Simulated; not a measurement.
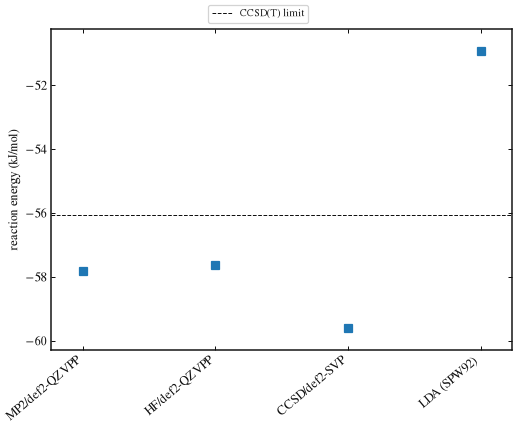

Electronic reaction energy of AlSiNH₆O ([NH2][Al]([OH])[SiH3]) + Si₂H₆S ([SiH3][SiH2]S) → AlNH₄SO ([NH2][Al]([OH])[SH]) + Si₃H₈ ([SiH3][SiH2][SiH3]) (SMILES in brackets) at several levels (functionals in def2-TZVPP unless a basis is named), isolated molecules at PBE0-D4 triple-zeta geometries, minima by their frequencies, no zero-point or thermal terms. The line is frozen-core CCSD(T) at the basis limit (MP2 extrapolated from triple and quadruple zeta, plus CCSD(T) less MP2 in a smaller set). The distance of MP2/def2-QZVPP and CCSD/def2-SVP to the limit includes basis error.

### Which level comes closest to the line (CCSD(T) limit), and which misses most?

Closest HF/def2-QZVPP (−57.6 kJ/mol), against −56.1 kJ/mol; farthest LDA (SPW92) (−50.9 kJ/mol).

### Give the values.

| level | kJ/mol | less CCSD(T) limit |
| --- | --- | --- |
| MP2/def2-QZVPP | −57.8 | −1.8 |
| HF/def2-QZVPP | −57.6 | −1.6 |
| CCSD/def2-SVP | −59.6 | −3.5 |
| LDA (SPW92) | −50.9 | 5.1 |
| CCSD(T) limit | −56.1 | 0.0 |
